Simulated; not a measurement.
## Effective band structure of Zr8BrCl7 (Br on 12 % of the Cl sites, one arrangement)

Aim: the bands of Zr8BrCl7 (Br on 12 % of the Cl sites, one arrangement) unfolded onto the small cell's zone, to see what the second element does to them.

Method: DFT, PBE, plane-wave PAW, default files, scalar-relativistic.

The structure was built from a prototype and need not be the compound's stable phase.

### Step 1. The structure

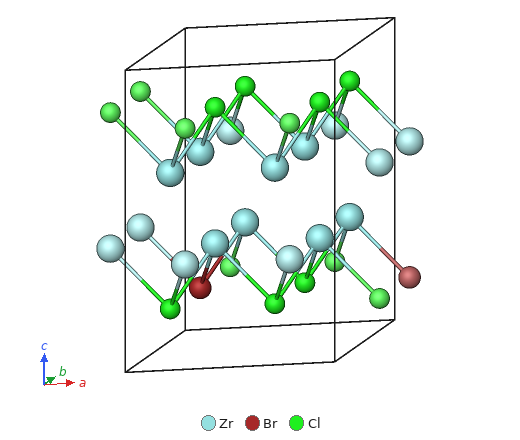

Start, viewed slightly off an axis; zirconium light teal, bromine red, chlorine green. Some periodic images of atoms are drawn too.

### Step 2. Relaxing the atoms

Atoms near a foreign or missing neighbour move off the ideal sites, so they are relaxed first.

Input file input.yaml:

```yaml
crystal:
  lattice:
    - [-3.360608062, -5.8207439078, 0.0]
    - [-6.7212161241, 0.0, 0.0]
    - [0.0, 0.0, -9.6207368662]
  atoms:
    - { symbol: Zr, position: [0.1666666667, 0.6666666667, 0.63112519] }
    - { symbol: Zr, position: [0.1666666667, 0.1666666667, 0.63112519] }
    - { symbol: Zr, position: [0.6666666666, 0.6666666667, 0.63112519] }
    - { symbol: Zr, position: [0.6666666666, 0.1666666667, 0.63112519] }
    - { symbol: Zr, position: [0.3333333334, 0.3333333333, 0.36887481] }
    - { symbol: Zr, position: [0.3333333334, 0.8333333333, 0.36887481] }
    - { symbol: Zr, position: [0.8333333334, 0.3333333333, 0.36887481] }
    - { symbol: Zr, position: [0.8333333334, 0.8333333333, 0.36887481] }
    - { symbol: Br, position: [0.1666666667, 0.6666666667, 0.1809483] }
    - { symbol: Cl, position: [0.1666666667, 0.1666666667, 0.1809483] }
    - { symbol: Cl, position: [0.6666666666, 0.6666666667, 0.1809483] }
    - { symbol: Cl, position: [0.6666666666, 0.1666666667, 0.1809483] }
    - { symbol: Cl, position: [0.3333333334, 0.3333333333, 0.8190517] }
    - { symbol: Cl, position: [0.3333333334, 0.8333333333, 0.8190517] }
    - { symbol: Cl, position: [0.8333333334, 0.3333333333, 0.8190517] }
    - { symbol: Cl, position: [0.8333333334, 0.8333333333, 0.8190517] }
kpoints:
  mp_grid: { grid: [6, 6, 4] }
scf:
  occupations: { method: fermi_dirac, width: 0.05 }
  n_extra_bands: 18
hamiltonian:
  xc: pbe
  pseudopotentials: { kind: paw }
output:
  forces: true
relax:
  f_tol: 0.04
  max_steps: 40
```

Command:

```
dft run input.yaml --threads 4 --pin off --max-ram 12288MiB --backend cpu --events-out ev --progress --plain --runs-dir out
```

Numbers of over 12 decimals in the logs are rounded to 6 here.

Output:

```text
scf.n_extra_bands = 18 over 76 filled bands (N_el = 152.0): the run solves 94 bands
Engine: dft, x86_64-unknown-linux-gnu
Pseudopotentials: kind: paw
Pseudopotential: Zr, paw, valence charge 12, recommended cutoff 420 eV (normal), Zr.paw
Pseudopotential: Br, paw, valence charge 7, recommended cutoff 420 eV (normal), Br.paw
Pseudopotential: Cl, paw, valence charge 7, recommended cutoff 420 eV (normal), Cl.paw
Functional definition: PBE
  parameter kappa = 0.804
  parameter beta = 0.066725
  exchange = pbe_x(kappa = kappa, mu = beta*pi^2/3)
  correlation = pbe_c(beta = beta)
Crystal: 16 atoms, lattice volume = 376.387 Å³
Basis set: ecut = 420 eV, 7425 PW (Γ), exchange–correlation on 90×90×144 points (8 copies of the dense FFT grid, shifted against one another)
Bands: 94, of which v1, the nominal top of the filled ones, is band 76 counted from 1 (75 counted from 0)
Symmetry: 6 space group operations
Space group: P3m1 (ITA 156), of the structure as read, at distance tolerance 7.2e-5 Å
k-points: 24 of 144 (time reversal used)
Non-local potential: Zr, projectors of the file, l = 0: 3, l = 1: 2, l = 2: 2, l = 3: 2
Non-local potential: Br, projectors of the file, l = 0: 2, l = 1: 2, l = 2: 2
Non-local potential: Cl, projectors of the file, l = 0: 2, l = 1: 2, l = 2: 2
PAW form: soft (Blöchl's): semilocal exchange-correlation on the pseudo side does not see the compensation charge
PAW one-centre angular grid: Zr, 590 points (default); XC on 64 Gauss nodes
PAW one-centre angular grid: Br, 110 points (default); XC on 64 Gauss nodes
PAW one-centre angular grid: Cl, 110 points (default); XC on 64 Gauss nodes
Initial density: superposition of atomic densities (neutral atoms: chi_scale 0, normalization atom), corrected by the library's trained network
Initial wavefunctions: pseudopotential atomic-orbital guess
Functional: x = pbe(κ = 0.804, μ = 0.219515), c = pbe(β = 0.066725)
SCF iter   1: F=—  HF=-43829.595571 eV  |F-HF|=—  |Δ(HF+E_count)|=         —  Δρ=3.59e-3  dr2=9.21e-2  ethr=1.77e-3  ⟨swp⟩=6.5  Hψ=9195  notcnv=0  defer=35
preconditioner: auto → LDOS  [metal: Δε(μ)=0.001 eV  Ē_g=8.022 eV  σ=0.050 eV  W_gap=0.01  n_scr=96 (ndim 8)  ℏωp=18.0 eV  f_vac=0.081  D(μ)=10.98/eV (n_scr^D=96)  β→1.0]
SCF iter   2: F=—  HF=-43829.609031 eV  |F-HF|=—  |Δ(HF+E_count)|=   1.35e-2  Δρ=2.23e-3  dr2=6.59e-2  ethr=6.06e-5  ⟨swp⟩=2.7  Hψ=3848  notcnv=0  defer=116
SCF iter   3: F=—  HF=-43829.596978 eV  |F-HF|=—  |Δ(HF+E_count)|=   1.21e-2  Δρ=8.17e-4  dr2=6.85e-3  ethr=4.34e-5  ⟨swp⟩=2.0  Hψ=3162  notcnv=0  defer=116
SCF iter   4: F=—  HF=-43829.595896 eV  |F-HF|=—  |Δ(HF+E_count)|=   1.08e-3  Δρ=1.99e-4  dr2=2.81e-4  ethr=4.51e-6  ⟨swp⟩=2.0  Hψ=2930  notcnv=0  defer=114
iter 5 did not close the SCF: its close was put off for the readings that it lacked (scf_convergence_deferred on its scf_iter line)
SCF iter   5: F=-43829.595908 eV  HF=-43829.595910 eV  |F-HF|=1.73e-6  |Δ(HF+E_count)|=   1.43e-5  Δρ=5.97e-5  dr2=1.51e-5  ethr=1.85e-7  ⟨swp⟩=2.0  Hψ=3157  notcnv=0  defer=114
SCF iter   6: F=-43829.595914 eV  HF=-43829.595914 eV  |F-HF|=4.33e-8  |Δ(HF+E_count)|=   3.59e-6  Δρ=1.60e-5  dr2=9.50e-7  ethr=9.90e-9  ⟨swp⟩=2.0  Hψ=7365  notcnv=0
SCF 1 converged in 6 iterations: F = -43829.595914 eV  dr2 = 9.50e-7
  greatest PAW one-centre occupation: 0.996 electrons in one spin orbital (limit 2), on the Zr atom at site 7 (counted from 0), in its partial waves of l = 0
relax step   1: F+E_penalty+E_count = -43829.59591353 eV  Δ(F+E_penalty+E_count) = +0.000e0 eV  max|allowed force component| = 1.429e0 eV/Å  Δτ_max = 0.0000 Å  (6 SCF iters, dr2 threshold 4.00e-5 eV, accepted)
Initial density: handed on by an earlier stage of this run
Initial wavefunctions: those handed on with the density
iter 1 solved again at ethr=2.16e-3 eV; its pass at ethr=3.10e-3 eV (dr2=3.28e0 eV) is discarded
SCF iter   1: F=—  HF=-43829.082674 eV  |F-HF|=—  |Δ(HF+E_count)|=         —  Δρ=1.90e-2  dr2=3.30e0  ethr=2.16e-3  ⟨swp⟩=1.0  Hψ=9466  notcnv=0  defer=33
preconditioner: auto → LDOS  [metal: Δε(μ)=0.001 eV  Ē_g=7.674 eV  σ=0.050 eV  W_gap=0.01  n_scr=96 (ndim 8)  ℏωp=18.0 eV  f_vac=0.120  D(μ)=8.05/eV (n_scr^D=42)  β→1.0]
SCF iter   2: F=—  HF=-43828.911789 eV  |F-HF|=—  |Δ(HF+E_count)|=   1.71e-1  Δρ=1.68e-2  dr2=2.50e0  ethr=2.16e-3  ⟨swp⟩=3.1  Hψ=4766  notcnv=0  defer=33
SCF iter   3: F=—  HF=-43828.201139 eV  |F-HF|=—  |Δ(HF+E_count)|=   7.11e-1  Δρ=3.66e-3  dr2=1.32e-1  ethr=1.64e-3  ⟨swp⟩=3.0  Hψ=3924  notcnv=0  defer=84
SCF iter   4: F=—  HF=-43828.174512 eV  |F-HF|=—  |Δ(HF+E_count)|=   2.66e-2  Δρ=1.16e-3  dr2=9.56e-3  ethr=8.67e-5  ⟨swp⟩=2.6  Hψ=3555  notcnv=0  defer=84
SCF iter   5: F=—  HF=-43828.174054 eV  |F-HF|=—  |Δ(HF+E_count)|=   4.58e-4  Δρ=3.67e-4  dr2=4.52e-4  ethr=6.29e-6  ⟨swp⟩=2.0  Hψ=3269  notcnv=0  defer=84
SCF iter   6: F=—  HF=-43828.174285 eV  |F-HF|=—  |Δ(HF+E_count)|=   2.31e-4  Δρ=1.17e-4  dr2=6.63e-5  ethr=2.98e-7  ⟨swp⟩=2.2  Hψ=3650  notcnv=0  defer=84
SCF iter   7: F=-43828.174293 eV  HF=-43828.174292 eV  |F-HF|=4.40e-7  |Δ(HF+E_count)|=   7.36e-6  Δρ=3.10e-5  dr2=3.33e-6  ethr=4.36e-8  ⟨swp⟩=4.8  Hψ=6818  notcnv=0
SCF 2 converged in 7 iterations: F = -43828.174293 eV  dr2 = 3.33e-6
  greatest PAW one-centre occupation: 0.996 electrons in one spin orbital (limit 2), on the Zr atom at site 5 (counted from 0), in its partial waves of l = 0
relax step   2: F+E_penalty+E_count = -43828.17429257 eV  Δ(F+E_penalty+E_count) = +1.422e0 eV  max|allowed force component| = 2.844e0 eV/Å  Δτ_max = 0.1934 Å  (7 SCF iters, dr2 threshold 1.00e-4 eV, rejected (line search))
iter 1 solved again at ethr=1.99e-3 eV; its pass at ethr=3.10e-3 eV (dr2=3.02e0 eV) is discarded
SCF iter   1: F=—  HF=-43830.532003 eV  |F-HF|=—  |Δ(HF+E_count)|=         —  Δρ=1.80e-2  dr2=3.05e0  ethr=1.99e-3  ⟨swp⟩=1.0  Hψ=8764  notcnv=0  defer=27
preconditioner: auto → LDOS  [metal: Δε(μ)=0.017 eV  Ē_g=8.041 eV  σ=0.050 eV  W_gap=0.09  n_scr=96 (ndim 8)  ℏωp=18.0 eV  f_vac=0.070  D(μ)=10.50/eV (n_scr^D=72)  β→1.0]
SCF iter   2: F=—  HF=-43830.511584 eV  |F-HF|=—  |Δ(HF+E_count)|=   2.04e-2  Δρ=1.71e-2  dr2=2.82e0  ethr=1.99e-3  ⟨swp⟩=3.0  Hψ=4369  notcnv=0  defer=27
SCF iter   3: F=—  HF=-43829.716025 eV  |F-HF|=—  |Δ(HF+E_count)|=   7.96e-1  Δρ=2.56e-3  dr2=3.26e-2  ethr=1.86e-3  ⟨swp⟩=2.9  Hψ=3904  notcnv=0  defer=89
SCF iter   4: F=—  HF=-43829.713913 eV  |F-HF|=—  |Δ(HF+E_count)|=   2.11e-3  Δρ=9.98e-4  dr2=6.60e-3  ethr=2.14e-5  ⟨swp⟩=2.0  Hψ=3676  notcnv=0  defer=89
SCF iter   5: F=—  HF=-43829.714018 eV  |F-HF|=—  |Δ(HF+E_count)|=   1.05e-4  Δρ=2.88e-4  dr2=3.97e-4  ethr=4.34e-6  ⟨swp⟩=2.0  Hψ=2784  notcnv=0  defer=89
SCF iter   6: F=—  HF=-43829.714114 eV  |F-HF|=—  |Δ(HF+E_count)|=   9.68e-5  Δρ=5.96e-5  dr2=2.14e-5  ethr=2.61e-7  ⟨swp⟩=2.0  Hψ=3063  notcnv=0  defer=89
SCF iter   7: F=—  HF=-43829.714020 eV  |F-HF|=—  |Δ(HF+E_count)|=   9.46e-5  Δρ=2.09e-5  dr2=1.98e-6  ethr=1.41e-8  ⟨swp⟩=2.0  Hψ=3202  notcnv=0  defer=89
SCF iter   8: F=—  HF=-43829.714020 eV  |F-HF|=—  |Δ(HF+E_count)|=   1.82e-7  Δρ=7.07e-6  dr2=2.81e-7  ethr=1.31e-9  ⟨swp⟩=2.0  Hψ=3239  notcnv=0  defer=89
SCF iter   9: F=-43829.714020 eV  HF=-43829.714020 eV  |F-HF|=3.45e-9  |Δ(HF+E_count)|=   1.95e-8  Δρ=2.14e-6  dr2=1.61e-8  ethr=6.58e-11  ⟨swp⟩=4.0  Hψ=6922  notcnv=0
SCF 3 converged in 9 iterations: F = -43829.714020 eV  dr2 = 1.61e-8
relax step   3: F+E_penalty+E_count = -43829.71401999 eV  Δ(F+E_penalty+E_count) = -1.181e-1 eV  max|allowed force component| = 2.763e-1 eV/Å  Δτ_max = 0.0942 Å  (9 SCF iters, accepted)
[...]
relax step   4: F+E_penalty+E_count = -43829.72424891 eV  Δ(F+E_penalty+E_count) = -1.023e-2 eV  max|allowed force component| = 7.321e-2 eV/Å  Δτ_max = 0.0708 Å  (6 SCF iters, dr2 threshold 4.77e-6 eV, accepted)
SCF iter   1: F=—  HF=-43829.729696 eV  |F-HF|=—  |Δ(HF+E_count)|=         —  Δρ=1.03e-3  dr2=1.25e-2  ethr=5.89e-5  ⟨swp⟩=2.1  Hψ=3988  notcnv=0  defer=109
preconditioner: auto → LDOS  [metal: Δε(μ)=0.003 eV  Ē_g=7.952 eV  σ=0.050 eV  W_gap=0.01  n_scr=96 (ndim 8)  ℏωp=18.0 eV  f_vac=0.079  D(μ)=10.80/eV (n_scr^D=84)  β→1.0]
SCF iter   2: F=—  HF=-43829.728213 eV  |F-HF|=—  |Δ(HF+E_count)|=   1.48e-3  Δρ=7.69e-4  dr2=4.99e-3  ethr=8.21e-6  ⟨swp⟩=2.0  Hψ=3852  notcnv=0  defer=109
SCF iter   3: F=—  HF=-43829.727007 eV  |F-HF|=—  |Δ(HF+E_count)|=   1.21e-3  Δρ=1.42e-4  dr2=1.54e-4  ethr=3.28e-6  ⟨swp⟩=2.0  Hψ=3699  notcnv=0  defer=109
SCF iter   4: F=—  HF=-43829.726992 eV  |F-HF|=—  |Δ(HF+E_count)|=   1.47e-5  Δρ=3.85e-5  dr2=9.55e-6  ethr=1.01e-7  ⟨swp⟩=2.0  Hψ=3356  notcnv=0  defer=109
SCF iter   5: F=—  HF=-43829.726884 eV  |F-HF|=—  |Δ(HF+E_count)|=   1.08e-4  Δρ=1.24e-5  dr2=8.04e-7  ethr=6.28e-9  ⟨swp⟩=2.0  Hψ=3043  notcnv=0  defer=109
SCF iter   6: F=-43829.726884 eV  HF=-43829.726884 eV  |F-HF|=1.95e-8  |Δ(HF+E_count)|=   2.58e-8  Δρ=3.53e-6  dr2=5.78e-8  ethr=6.58e-11  ⟨swp⟩=5.0  Hψ=8201  notcnv=0
SCF 5 converged in 6 iterations: F = -43829.726884 eV  dr2 = 5.78e-8
relax step   5: F+E_penalty+E_count = -43829.72688378 eV  Δ(F+E_penalty+E_count) = -2.635e-3 eV  max|allowed force component| = 4.801e-3 eV/Å  Δτ_max = 0.0138 Å  (6 SCF iters, accepted)
SCF converged after 6 iterations
Free energy (F): -43829.726884 eV
Harris-Foulkes:  -43829.726884 eV  (|F-HF|=1.95e-8)
Internal energy: -43829.642914 eV  (E = F + TS)
E sigma→0 (E₀):  -43829.684899 eV
Entropy (-TS):   -0.083970 eV (-5.248 meV/atom)
Fermi energy:    9.616675 eV
--- Per-component energies (eV) ---
  E_band       = -1172.275849
  E_kinetic    = 3925.797374
  E_local      = -10569.883950  (includes V_loc(G=0)·N_el)
  E_nonlocal   = 908.310108
  E_hartree    = 3840.994658
  E_xc         = -2309.076125
  E_vxc        = -2487.398090  (∫ρ·V_xc dr)
  E_paw        = -30492.734232  (= ΣΔE_a)
  E_vpaw       = -631.094862  (= ΣTr[D̂ρ^β])
  E_aug_tail   = 0.000823  (compensation charges beyond the density's cutoff)
  E_ewald      = -9133.051571
  E_smearing   = -0.083970  (= −TS)
  E_closure    = -0.000000  (closes the sum)
  Σ components = -43829.726884   (vs F -43829.726884, Δ=0.00e0)
--- Forces (eV/Å), atoms counted from 1 ---
  atom   1  Zr     0.00000000     0.00000000     0.00432854
  atom   2  Zr    -0.00000000     0.00085873    -0.00006822
  atom   3  Zr     0.00074368    -0.00042936    -0.00006822
  atom   4  Zr    -0.00074368    -0.00042936    -0.00006822
  atom   5  Zr    -0.00232059     0.00133979    -0.00473623
  atom   6  Zr     0.00232059     0.00133979    -0.00473623
  atom   7  Zr    -0.00000000    -0.00000000    -0.00178476
  atom   8  Zr     0.00000000    -0.00267958    -0.00473623
  atom   9  Br    -0.00000000    -0.00000000     0.00103474
  atom  10  Cl     0.00000000    -0.00480123     0.00364754
  atom  11  Cl    -0.00415798     0.00240061     0.00364754
  atom  12  Cl     0.00415798     0.00240061     0.00364754
  atom  13  Cl     0.00164364    -0.00094895     0.00003934
  atom  14  Cl    -0.00164364    -0.00094895     0.00003934
  atom  15  Cl     0.00000000     0.00000000     0.00003736
  atom  16  Cl    -0.00000000     0.00189791     0.00003934
  max |Σ_I F_I| component: 2.63e-4 eV/Å
--- Relaxed structure (5 steps of the walk, 4 accepted, 0 SCFs on fresh bases) ---
  F+E_penalty+E_count = -43829.72688378 eV   max|allowed force component| = 4.801e-3 eV/Å
  atoms:
    - { symbol: Zr, position: [0.166667, 0.666667, 0.630537] }
    - { symbol: Zr, position: [0.166686, 0.166657, 0.631379] }
    - { symbol: Zr, position: [0.666657, 0.666686, 0.631379] }
    - { symbol: Zr, position: [0.666657, 0.166657, 0.631379] }
    - { symbol: Zr, position: [0.333964, 0.332072, 0.370865] }
    - { symbol: Zr, position: [0.333964, 0.833964, 0.370865] }
    - { symbol: Zr, position: [0.833333, 0.333333, 0.371434] }
    - { symbol: Zr, position: [0.832072, 0.833964, 0.370865] }
    - { symbol: Br, position: [0.166667, 0.666667, 0.165234] }
    - { symbol: Cl, position: [0.166515, 0.166742, 0.185390] }
    - { symbol: Cl, position: [0.666742, 0.666515, 0.185390] }
    - { symbol: Cl, position: [0.666742, 0.166742, 0.185390] }
    - { symbol: Cl, position: [0.333255, 0.333490, 0.817324] }
    - { symbol: Cl, position: [0.333255, 0.833255, 0.817324] }
    - { symbol: Cl, position: [0.833333, 0.333333, 0.817918] }
    - { symbol: Cl, position: [0.833490, 0.833255, 0.817324] }
```

Elapsed: 3.6 min, on 4 threads of Intel Xeon at 2.50GHz (Skylake/Cascade Lake), shared host; peak memory 1.4 GiB; 7.7 min of CPU time.

Step by step:

```tsv
step	energy less that of the first step (eV)	largest force component (eV/Å)
1	0.0000	1.4289
2	1.4216	2.8442
3	-0.1181	0.2763
4	-0.1283	0.0732
5	-0.1310	0.0048
```

Relaxation step 2 was tried and not accepted.

Forces are held to the 6 operations that the run works with; a distortion that breaks them can't arise in this run.

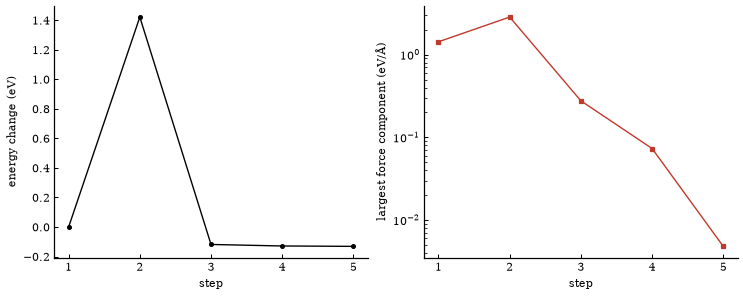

Energy and largest force along the relaxation.

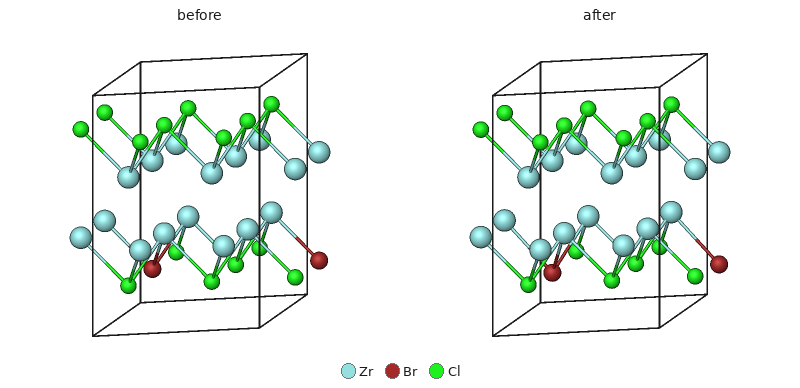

The structure before and after the relaxation, drawn at the same scale.

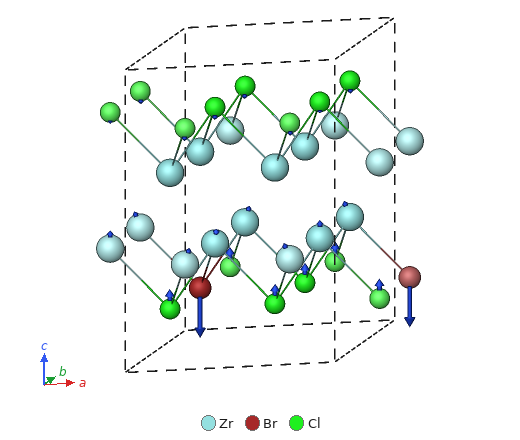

Displacements in the relaxation, exaggerated; the longest in the cell stands for 0.15 Å. Some periodic images of atoms are drawn too.

The atoms that moved most (Å):

```tsv
atom	dx	dy	dz	length
Br9	0.000	0.000	0.151	0.151
Cl12	-0.001	0.000	-0.043	0.043
Cl11	0.001	0.000	-0.043	0.043
Cl10	0.000	0.001	-0.043	0.043
Zr7	0.000	0.000	-0.025	0.025
Zr8	0.000	0.007	-0.019	0.021
Zr6	-0.006	-0.004	-0.019	0.021
Zr5	0.006	-0.004	-0.019	0.021
```

Numbers from this step:

```yaml
free_energy: -43829.7269 eV
energy_at_zero_smearing: -43829.6849 eV
smearing_term_ts: 0.08397 eV
fermi_energy: 9.617 eV
symmetry_operations: 6
```

The relaxation ends 8.2 meV an atom lower, with a largest force component of 0.0048 eV/Å.

(Part 1 of 3 ends here.)

[Logs are printed without paths, hosts, clocks, repeated set-up lines and the standing remarks that a program may print on its own settings, such as how far it seeks lower states.]

[Hosts, paths, dates, database ids (printed as entryN), source tags and the programs' standing remarks are cut or masked in the printed files.]

[Maps of the electrostatic potential energy from the program leave out the sawtooth potential of an applied field or a dipole correction, so their vacuum need not be flat; work functions include it.]
